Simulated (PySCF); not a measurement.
**C4HF2S2 (charge −1): NMR shielding calculation**

C4HF2S2, charge −1, computed with GIAO KT3/pcSseg-1 NMR shielding, non-relativistic, gas phase (PySCF 2.14.0).

The run did not end well. The geometry comes from this level: GFN2-xTB.

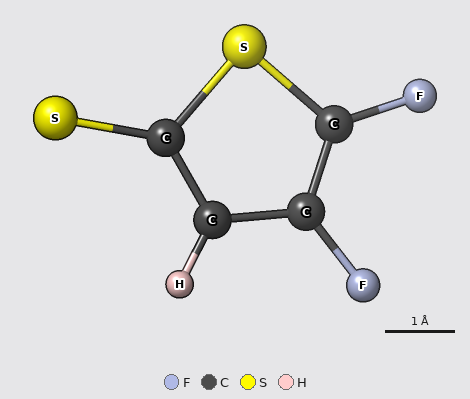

The structure (ball-and-stick view, seen at a tilt). Bond lengths as drawn: C–C 1.36 to 1.40 Å, C–F 1.36 Å, C–H 1.07 Å and C–S 1.67 to 1.80 Å.

### The input
```
{"job": {"kind": "nmr", "xc": "KT3", "basis": "pcSseg-1", "pop": true, "scf": {"guess": "1e", "max_cycle": 5}}, "charge": -1, "multiplicity": 1}
F     -1.715548    -1.568851    -0.185861
C     -0.810906    -0.557933    -0.073805
C      0.574243    -0.784363    -0.054765
C      1.328539     0.360064     0.065189
S      2.984724     0.525947     0.127539
S      0.225603     1.781541     0.155337
C     -1.167176     0.748337     0.028184
F     -2.422998     1.261460     0.038644
H      1.017080    -1.760208    -0.125641
```

The first line tells a small driver script what to run in PySCF; the rest is the geometry in Å.

Hardware: 1 CPU thread, shared host.

Launched with:
```bash
OMP_NUM_THREADS=1 python <driver script> task.json out
```

### Output
```
final grid: 96904 points
cycle   1  E = -961.4007091686  dE =  6.459e+01  |g| = 2.540e+01  |ddm| = 3.090e+02
cycle   2  E = -972.4991498917  dE = -1.110e+01  |g| = 2.633e+01  |ddm| = 3.085e+02
cycle   3  E = -1116.6857889967  dE = -1.442e+02  |g| = 1.210e+01  |ddm| = 2.506e+01
cycle   4  E = -1090.6150793822  dE =  2.607e+01  |g| = 1.235e+01  |ddm| = 2.361e+01
cycle   5  E = -1137.2158636997  dE = -4.660e+01  |g| = 7.548e+00  |ddm| = 6.522e+01
SCF not converged, last energy = -1137.2158636997
```

### Outcome

- outcome: not converged
- total energy: −1137.215864 hartree
- HOMO: 4.64 eV
- LUMO: 5.57 eV
- wall time: 10 s
- peak memory: 0.6 GiB

### Diagnosis

Some settings of this run were drawn to be unusual or wrong. The run did not converge. At least one of its steps failed, so the values that rest on that step are not results.

Hardware: one thread of Arm Neoverse N1. The machine was shared with other jobs.
